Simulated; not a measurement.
# States layer by layer in Li/Mg(0001)

The density of states of Li/Mg(0001), projected onto the atoms of each layer (PBE, 6 × 6 k-points in the plane). Symbols along the top name the layers, the dashed line is the Fermi level. The brightest or darkest 1 % of values share one colour.

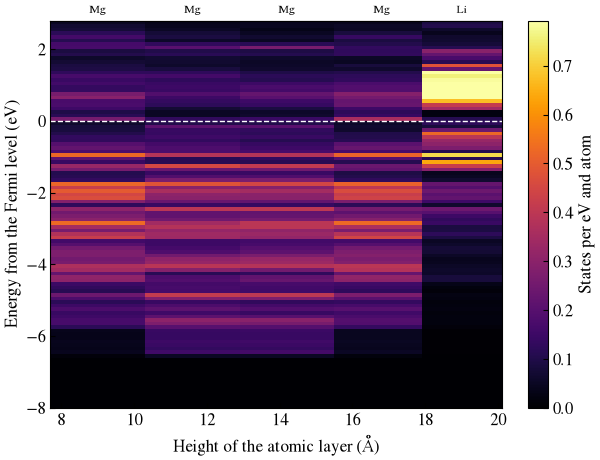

The filled Li states in this window gather around −0.9 eV: 54 % of them lie within 0.75 eV of it. Within 1 eV of the Fermi level the Li layer at 19.0 Å (one atom a cell, where full layers have four) has the most states, 0.42 per eV and atom, and the Mg layers at 11.6 and 14.2 Å the fewest, 0.15. There is one Li atom to 35.7 Å² of surface. Li sits on the upper face alone, in fcc hollows; whether it would rather sit elsewhere isn't told here. The lower face is bare. Only some of the empty bands were computed, so the map stops below the last of them and may lack states near its top.

Cost of the run (relaxation of atoms and DOS, PBE, LiMg16, 17 atoms, k-mesh 6×6×1, cutoff 420 eV): 67 s of wall time on 2 threads of Intel Xeon Platinum 8488C (Sapphire Rapids), shared host.
